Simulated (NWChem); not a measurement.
**the pair MgNH2Cl···C2H2O, step by step**

We compute the energy (singlet C2H4ClMgNO, B3LYP-D2/6-311+G**), then a single-point energy (singlet MgNH2Cl, B3LYP-D2/6-311+G**), then the energy (singlet C2H2O, B3LYP-D2/6-311+G**), then the energy (singlet MgNH2Cl, B3LYP-D2/6-311+G**), then the energy (singlet C2H2O, B3LYP-D2/6-311+G**) of C2H4ClMgNO and its partners. 

The calculation is run with NWChem 7.3.0.

## (1) Starting point

The species is C2H4ClMgNO (10 atoms), meant as a singlet with charge 0. The two molecules were placed rigidly side by side, at 1.3 times their contact distance; the pair isn't optimised.

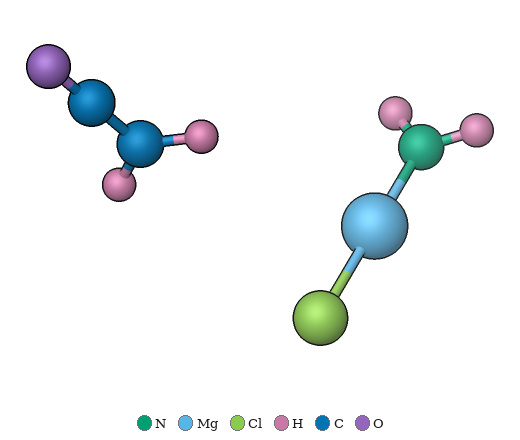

The structure, seen from a chosen angle (nitrogen teal, magnesium blue, chlorine green, hydrogen pink, carbon blue, oxygen purple).

## (2) A single-point energy at B3LYP-D2/6-311+G(d,p) (run 1)

geom.nw reads:

```
start geom
title "C2H4ClMgNO energy"
memory stack 880 mb heap 220 mb global 1100 mb

geometry noautosym nocenter noautoz
  N    -0.627680    0.559320   -0.436320
  Mg    0.614520   -0.547080    0.426280
  Cl    2.062320   -1.836080    1.431580
  H    -0.797680    1.533820   -0.239820
  H    -1.251480    0.290020   -1.181720
  C    -1.347740   -4.702360    2.185610
  C    -2.173930   -5.544140    2.748580
  O    -2.904960   -6.288870    3.246720
  H    -1.346170   -3.669270    2.499700
  H    -0.677850   -5.051450    1.413980
end

basis spherical bse
  N library 6-311+G**
  Mg library 6-311+G**
  Cl library 6-311+G**
  H library 6-311+G**
  C library 6-311+G**
  O library 6-311+G**
end

dft
  xc b3lyp
  disp vdw 2
  grid fine
  convergence energy 1e-08
  maxiter 100
  mulliken
  print low
end

task dft energy
```

On the command line:

```console
$ nwchem geom.nw > geom.out
```

What it wrote:

```text
[...]
 d= 0,ls=0.0,diis     1   -868.9032056163 -1.11D+03  8.81D-03  2.06D+00     4.3
[...]
 d= 0,ls=0.0,diis    12   -869.0576902480 -6.57D-10  1.42D-07  1.29D-09    42.7
         Total DFT energy =     -869.057690248009
      One electron energy =    -1673.053172321133
           Coulomb energy =      637.984958740414
    Exchange-Corr. energy =      -72.684378690509
 Nuclear repulsion energy =      238.698921231034
    Dispersion correction =       -0.004019207815
[...]
      Total Density - Mulliken Population Analysis
     ---------------------------------------------
    Atom       Charge   Shell Charges
 -----------   ------   -------------------------------------------------------
    1 N    7     7.91   1.09  0.90  0.80  0.85  1.76  0.70  1.56 -0.03  0.26  0.01
    2 Mg  12    11.28   0.78  1.20  1.03  0.96  0.56  0.11  2.36  3.54  0.37  0.03  0.09 -0.00  0.00  0.25
    3 Cl  17    17.28   0.78  1.19  0.89  1.09  1.00  1.03  7.43 -1.52  1.10  2.93  1.57 -0.10 -0.12  0.01
    4 H    1     0.76   0.28  0.39  0.05  0.04
    5 H    1     0.76   0.28  0.39  0.05  0.04
    6 C    6     6.18   1.10  0.89  0.68  0.73  1.50  0.48  1.00 -0.25  0.02  0.04
    7 C    6     5.96   1.10  0.88  0.64  0.83  1.27  0.37  0.37  0.21  0.14  0.14
    8 O    8     8.20   1.08  0.91  0.97  1.02  2.00  0.90  1.30  0.05 -0.04  0.02
    9 H    1     0.84   0.27  0.46  0.08  0.03
   10 H    1     0.82   0.27  0.46  0.07  0.03
[...]
```

Run time: 43 s. Hardware: 1 thread of Intel Xeon 6975P-C (Granite Rapids), shared host; peak memory 0.13 GiB.

## (3) MgNH2Cl: a single-point energy at B3LYP-D2/6-311+G(d,p) (run 2)

clh2mgn.nw reads:

```
start clh2mgn
memory stack 880 mb heap 220 mb global 1100 mb

geometry noautosym nocenter noautoz
   N       -0.627680       0.559320      -0.436320
   Mg       0.614520      -0.547080       0.426280
   Cl       2.062320      -1.836080       1.431580
   H       -0.797680       1.533820      -0.239820
   H       -1.251480       0.290020      -1.181720
end

basis "ao basis" spherical bse
   * library 6-311+G**
end

dft
   xc b3lyp
   disp vdw 2
   grid fine
   convergence energy 1e-08
   maxiter 100
   mulliken
   print low
end

task dft energy
```

On the command line:

```console
$ nwchem clh2mgn.nw > clh2mgn.out
```

What it wrote:

```text
[...]
 d= 0,ls=0.0,diis     1   -716.3285694866 -8.21D+02  1.07D-02  1.27D+00     1.2
[...]
 d= 0,ls=0.0,diis    10   -716.4049111578 -4.22D-09  1.81D-07  2.77D-10     8.5
         Total DFT energy =     -716.404911157794
      One electron energy =    -1200.868223829831
           Coulomb energy =      431.973116526062
    Exchange-Corr. energy =      -52.546414658501
 Nuclear repulsion energy =      105.039120954860
    Dispersion correction =       -0.002510150383
[...]
      Total Density - Mulliken Population Analysis
     ---------------------------------------------
    Atom       Charge   Shell Charges
 -----------   ------   -------------------------------------------------------
    1 N    7     7.91   1.09  0.90  0.80  0.85  1.76  0.70  1.56 -0.03  0.26  0.01
    2 Mg  12    11.27   0.78  1.20  1.03  0.96  0.56  0.11  2.36  3.54  0.37  0.02  0.09 -0.00  0.00  0.25
    3 Cl  17    17.30   0.78  1.19  0.89  1.09  1.00  1.03  7.43 -1.52  1.10  2.94  1.56 -0.09 -0.10  0.01
    4 H    1     0.76   0.28  0.39  0.05  0.04
    5 H    1     0.76   0.28  0.39  0.05  0.04
[...]
```

It took 9 s on 1 thread of Intel Xeon 6975P-C (Granite Rapids), shared host; peak memory 0.11 GiB.

## (4) C2H2O: the energy at B3LYP-D2/6-311+G(d,p) (run 3)

c2h2o.nw reads:

```
start c2h2o
memory total 2200 mb

geometry units angstroms noautosym nocenter noautoz
  C    -1.347740   -4.702360    2.185610
  C    -2.173930   -5.544140    2.748580
  O    -2.904960   -6.288870    3.246720
  H    -1.346170   -3.669270    2.499700
  H    -0.677850   -5.051450    1.413980
end

basis spherical bse
  C library 6-311+G**
  O library 6-311+G**
  H library 6-311+G**
end

dft
  xc b3lyp
  disp vdw 2
  grid fine
  convergence energy 1e-08
  iterations 100
  mulliken
  noprint "final vectors analysis"
end

task dft
```

On the command line:

```console
$ nwchem c2h2o.nw > c2h2o.out
```

What it wrote:

```text
[...]
          Wavefunction type:  closed shell.
          No. of atoms     :     5
          No. of electrons :    22
[...]
          Charge           :     0
          Spin multiplicity:     1
[...]
          AO basis - number of functions:    78
[...]
              XC Information
              --------------
                         B3LYP Method XC Potential
                     Hartree-Fock (Exact) Exchange  0.200
                        Slater Exchange Functional  0.800 local
                    Becke 1988 Exchange Functional  0.720 non-local
              Lee-Yang-Parr Correlation Functional  0.810
                  VWN I RPA Correlation Functional  0.190 local
[...]
 d= 0,ls=0.0,diis     1   -152.5746512067 -2.11D+02  1.15D-02  7.94D-01     0.7
[...]
 d= 0,ls=0.0,diis    11   -152.6524424271 -7.67D-10  2.07D-07  8.02D-10     5.8
         Total DFT energy =     -152.652442427086
      One electron energy =     -322.581604463542
           Coulomb energy =      131.278623413056
    Exchange-Corr. energy =      -20.137972927974
 Nuclear repulsion energy =       58.789446343334
    Dispersion correction =       -0.000934791959
[...]
      Total Density - Mulliken Population Analysis
     ---------------------------------------------
    Atom       Charge   Shell Charges
 -----------   ------   -------------------------------------------------------
    1 C    6     6.37   1.10  0.89  0.68  0.73  1.50  0.47  0.99 -0.09  0.06  0.04
    2 C    6     5.76   1.10  0.88  0.64  0.84  1.27  0.37  0.39  0.02  0.11  0.14
    3 O    8     8.22   1.08  0.91  0.97  1.02  2.00  0.90  1.30  0.05 -0.03  0.02
    4 H    1     0.83   0.27  0.46  0.07  0.03
    5 H    1     0.83   0.27  0.46  0.07  0.03
[...]
```

Run time: 6.3 s. Hardware: 1 thread of Intel Xeon 6975P-C (Granite Rapids), shared host; peak memory 0.11 GiB.

## (5) MgNH2Cl among ghost functions: the energy at B3LYP-D2/6-311+G(d,p) (with ghost functions) (run 4)

clh2mgn.nw reads:

```
start clh2mgn
title "ClH2MgN energy"
memory 2200 mb
charge 0

geometry units atomic noautosym nocenter noautoz
   N     -1.18614329     1.05696162    -0.82452530
   Mg     1.16127450    -1.03383137     0.80555245
   Cl     3.89721998    -3.46968834     2.70529413
   H     -1.50739674     2.89849972    -0.45319412
   H     -2.36495445     0.54805837    -2.23312716
   bqC     -2.546859    -8.886173     4.130204
   bqC     -4.108132   -10.476906     5.194063
   bqO     -5.489579   -11.884242     6.135412
   bqH     -2.543893    -6.933915     4.723748
   bqH     -1.280951    -9.545857     2.672035
end

basis spherical bse
   N library 6-311+G**
   Mg library 6-311+G**
   Cl library 6-311+G**
   H library 6-311+G**
   bqC library C 6-311+G**
   bqO library O 6-311+G**
   bqH library H 6-311+G**
end

dft
   xc b3lyp
   disp vdw 2
   grid fine
   convergence energy 1e-08
   maxiter 100
   mulliken
   noprint "final vectors analysis"
end

task dft energy
```

On the command line:

```console
$ nwchem clh2mgn.nw > clh2mgn.out
```

What it wrote:

```text
[...]
          Wavefunction type:  closed shell.
          No. of atoms     :    10
          No. of electrons :    38
[...]
          Charge           :     0
          Spin multiplicity:     1
[...]
          AO basis - number of functions:   172
[...]
              XC Information
              --------------
                         B3LYP Method XC Potential
                     Hartree-Fock (Exact) Exchange  0.200
                        Slater Exchange Functional  0.800 local
                    Becke 1988 Exchange Functional  0.720 non-local
              Lee-Yang-Parr Correlation Functional  0.810
                  VWN I RPA Correlation Functional  0.190 local
[...]
 d= 0,ls=0.0,diis     1   -716.3286918906 -8.21D+02  6.22D-03  1.27D+00     3.8
[...]
 d= 0,ls=0.0,diis    10   -716.4050415597 -4.25D-09  1.85D-07  2.80D-10    33.4
         Total DFT energy =     -716.405041559681
      One electron energy =    -1200.869334826937
           Coulomb energy =      431.974131971753
    Exchange-Corr. energy =      -52.546441970507
 Nuclear repulsion energy =      105.039113415896
    Dispersion correction =       -0.002510149886
[...]
      Total Density - Mulliken Population Analysis
     ---------------------------------------------
    Atom       Charge   Shell Charges
 -----------   ------   -------------------------------------------------------
    1 N    7     7.91   1.09  0.90  0.80  0.85  1.76  0.70  1.56 -0.03  0.26  0.01
    2 Mg  12    11.27   0.78  1.20  1.03  0.96  0.56  0.11  2.36  3.54  0.37  0.02  0.09 -0.00  0.00  0.25
    3 Cl  17    17.28   0.78  1.19  0.89  1.09  1.00  1.03  7.43 -1.52  1.10  2.93  1.57 -0.10 -0.12  0.01
    4 H    1     0.76   0.28  0.39  0.05  0.04
    5 H    1     0.77   0.28  0.39  0.05  0.04
    6 X    0     0.02   0.00 -0.00  0.00  0.00 -0.00 -0.00  0.00  0.02 -0.00  0.00
    7 X    0    -0.01   0.00 -0.00 -0.00  0.00  0.00  0.00  0.00 -0.01 -0.00 -0.00
    8 X    0     0.00   0.00 -0.00 -0.00  0.00  0.00 -0.00 -0.00  0.00  0.00 -0.00
    9 X    0    -0.00  -0.00  0.00 -0.00  0.00
   10 X    0     0.00  -0.00  0.00  0.00  0.00
[...]
```

It took 34 s on 1 thread of Intel Xeon 6975P-C (Granite Rapids), shared host; peak memory 0.12 GiB.

## (6) C2H2O among ghost functions: the energy at B3LYP-D2/6-311+G(d,p) (with ghost functions) (run 5)

struct.nw reads:

```
start struct
title "C2H2O B3LYP"
memory 2200 mb

geometry noautosym nocenter noautoz
C       -1.347740      -4.702360       2.185610
C       -2.173930      -5.544140       2.748580
O       -2.904960      -6.288870       3.246720
H       -1.346170      -3.669270       2.499700
H       -0.677850      -5.051450       1.413980
bqN     -0.627680     0.559320    -0.436320
bqMg     0.614520    -0.547080     0.426280
bqCl     2.062320    -1.836080     1.431580
bqH     -0.797680     1.533820    -0.239820
bqH     -1.251480     0.290020    -1.181720
end

basis spherical bse
C library 6-311+G**
O library 6-311+G**
H library 6-311+G**
bqN library N 6-311+G**
bqMg library Mg 6-311+G**
bqCl library Cl 6-311+G**
bqH library H 6-311+G**
end

dft
xc b3lyp
disp vdw 2
grid fine
convergence energy 1e-08
iterations 100
mulliken
noprint "final vectors analysis"
end

task dft energy
```

On the command line:

```console
$ nwchem struct.nw > struct.out
```

What it wrote:

```text
[...]
          Wavefunction type:  closed shell.
          No. of atoms     :    10
          No. of electrons :    22
[...]
          Charge           :     0
          Spin multiplicity:     1
[...]
          AO basis - number of functions:   172
[...]
              XC Information
              --------------
                         B3LYP Method XC Potential
                     Hartree-Fock (Exact) Exchange  0.200
                        Slater Exchange Functional  0.800 local
                    Becke 1988 Exchange Functional  0.720 non-local
              Lee-Yang-Parr Correlation Functional  0.810
                  VWN I RPA Correlation Functional  0.190 local
[...]
 d= 0,ls=0.0,diis     1   -152.5746939955 -2.11D+02  5.44D-03  7.94D-01     3.4
[...]
 d= 0,ls=0.0,diis    11   -152.6524951554 -7.72D-10  1.03D-07  8.07D-10    34.0
         Total DFT energy =     -152.652495155428
      One electron energy =     -322.581975539010
           Coulomb energy =      131.278911178693
    Exchange-Corr. energy =      -20.137942346486
 Nuclear repulsion energy =       58.789446343334
    Dispersion correction =       -0.000934791959
[...]
      Total Density - Mulliken Population Analysis
     ---------------------------------------------
    Atom       Charge   Shell Charges
 -----------   ------   -------------------------------------------------------
    1 C    6     6.18   1.10  0.89  0.68  0.73  1.50  0.48  1.00 -0.25  0.02  0.04
    2 C    6     5.96   1.10  0.88  0.64  0.83  1.27  0.37  0.37  0.20  0.14  0.14
    3 O    8     8.20   1.08  0.91  0.97  1.02  2.00  0.90  1.30  0.05 -0.04  0.02
    4 H    1     0.83   0.27  0.46  0.07  0.03
    5 H    1     0.83   0.27  0.46  0.07  0.03
    6 X    0    -0.00  -0.00  0.00 -0.00 -0.00 -0.00  0.00  0.00 -0.00 -0.00 -0.00
    7 X    0     0.00  -0.00  0.00 -0.00  0.00 -0.00  0.00 -0.00  0.00 -0.00  0.00  0.00  0.00  0.00  0.00
    8 X    0    -0.00  -0.00  0.00 -0.00  0.00 -0.00 -0.00 -0.00 -0.00  0.00 -0.00  0.00 -0.00 -0.00  0.00
    9 X    0     0.00   0.00 -0.00  0.00 -0.00
   10 X    0     0.00  -0.00  0.00  0.00  0.00
[...]
```

Run time: 35 s. Hardware: 1 thread of Intel Xeon 6975P-C (Granite Rapids), shared host; peak memory 0.13 GiB.

## (7) What came out

| quantity | value |
| --- | --- |
| run 1, B3LYP-D2/6-311+G**: total energy | -869.05769 Eh |
| run 1, B3LYP-D2/6-311+G**: dispersion energy | -10.55 kJ/mol |
| MgNH2Cl: total energy | -716.40491 Eh |
| MgNH2Cl: dispersion energy | -6.59 kJ/mol |
| C2H2O: total energy | -152.65244 Eh |
| C2H2O: dipole moment | 1.52 D |
| C2H2O: dispersion energy | -2.45 kJ/mol |
| MgNH2Cl among ghost functions: total energy | -716.40504 Eh |
| MgNH2Cl among ghost functions: dipole moment | 2.30 D |
| MgNH2Cl among ghost functions: dispersion energy | -6.59 kJ/mol |
| C2H2O among ghost functions: total energy | -152.65250 Eh |
| C2H2O among ghost functions: dipole moment | 1.52 D |
| C2H2O among ghost functions: dispersion energy | -2.45 kJ/mol |
| interaction energy of the rigid parts MgNH2Cl and C2H2O (parts in their own basis; closest atoms 4.01 Å apart) | -0.009 eV |
| interaction energy of the rigid parts MgNH2Cl and C2H2O (parts in the whole basis, counterpoise; closest atoms 4.01 Å apart) | -0.004 eV |

What this shows: The interaction energy of the rigid parts MgNH2Cl and C2H2O (parts in their own basis; closest atoms 4.01 Å apart) is −0.01 eV (−0.9 kJ/mol). Without counterpoise this holds the superposition error of the basis. The interaction energy of the rigid parts MgNH2Cl and C2H2O (parts in the whole basis, counterpoise; closest atoms 4.01 Å apart) is −0.00 eV (−0.4 kJ/mol). The basis-set superposition error is 0.5 kJ/mol. Mulliken charges (MgNH2Cl) run from -0.91 on N1 to +0.73 on Mg2; in a basis this large or diffuse they mean little. Mulliken charges (C2H2O) run from -0.37 on C1 to +0.24 on C2; in a basis this large or diffuse they mean little.
